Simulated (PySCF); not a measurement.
System: C$_{6}$H$_{5}$N$_{2}$ (SMILES CC#Cc1ccn[n-]1) (charge −1).

```xyz
13

C    -3.1645    0.2993    0.1004
C    -1.6562    0.2139   -0.1541
C    -0.5557   -0.2192   -0.1324
C     0.8994   -0.3396    0.0650
C     1.9870    0.5031   -0.1577
C     3.1052   -0.2965    0.0426
N     2.6408   -1.4822    0.5505
N     1.3126   -1.5894    0.4024
H    -3.3815    1.1794    0.6674
H    -3.3821   -0.5238    0.7949
H    -3.8294    0.3372   -0.8048
H     2.1918    1.4822   -0.6325
H     4.2576   -0.0892    0.2397
```

Geometry: GFN2-xTB, normal-mode sample at 600 K.

Theory: PBE0/pcSseg-1, SCF density, gas phase, non-relativistic in PySCF 2.14.0.

Question: What can the converged electron density and electron localisation function tell about the bonding?

Answer: C–C (1.18 Å): ρ at the midpoint is about 2.8 e/Å³; the ELF peaks at about 0.85 between the atoms; a short, multiple covalent bond.
N–N (1.34 Å): the density is about 2.5 e/Å³ at the midpoint; the ELF peaks at about 0.90 between the atoms: localised, covalent bonding.
C–N (1.36 Å): the density is about 2.4 e/Å³ at the midpoint; the ELF peaks at about 0.90 between the atoms, as expected for localised, covalent bonding.

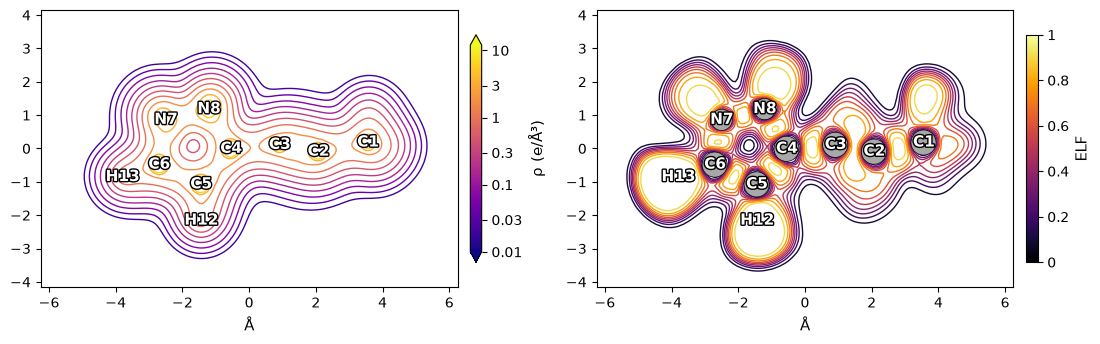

Computed electron density and electron localisation function on the plane of atoms C4, C5 and C6, in this order. Grey discs cover the atomic cores in the ELF map. 

The PBE0/pcSseg-1 NMR shielding run behind this (13 atoms in its input) needed 26 s of wall time on one thread (processor not recorded).
